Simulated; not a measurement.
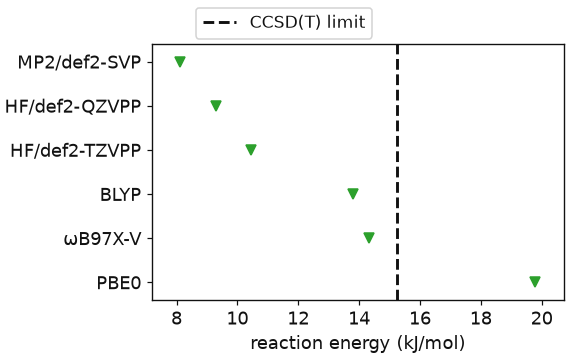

Electronic reaction energy of C₂H₇AlS ([CH3][AlH][S]C) + AlNH₄ ([NH2][AlH2]) → CH₇Al₂N ([CH3][AlH][NH][AlH2]) + CH₄S (CS) (SMILES in brackets) at several levels (functionals in def2-TZVPP unless a basis is named), isolated molecules at PBE0-D4 triple-zeta geometries, minima by their frequencies, no zero-point or thermal terms. The line is frozen-core CCSD(T) at the basis limit (MP2 extrapolated from triple and quadruple zeta, plus CCSD(T) less MP2 in a smaller set). No dispersion term is added to BLYP and PBE0. The distance of MP2/def2-SVP to the limit includes basis error. The limit lies 4.2 kJ/mol from CCSD(T)/def2-TZVPP, so the line itself is uncertain by a part of that.

Which level comes closest to the line (CCSD(T) limit), and which misses most?

Answer. Closest ωB97X-V (14.3 kJ/mol), against 15.3 kJ/mol; farthest MP2/def2-SVP (8.1 kJ/mol).

Give the values.

Answer.
| level | kJ/mol | less CCSD(T) limit |
| --- | --- | --- |
| MP2/def2-SVP | 8.1 | −7.1 |
| HF/def2-QZVPP | 9.3 | −6.0 |
| HF/def2-TZVPP | 10.5 | −4.8 |
| BLYP | 13.8 | −1.5 |
| ωB97X-V | 14.3 | −1.0 |
| PBE0 | 19.8 | 4.5 |
| CCSD(T) limit | 15.3 | 0.0 |

Note: one conformer of each flexible molecule.
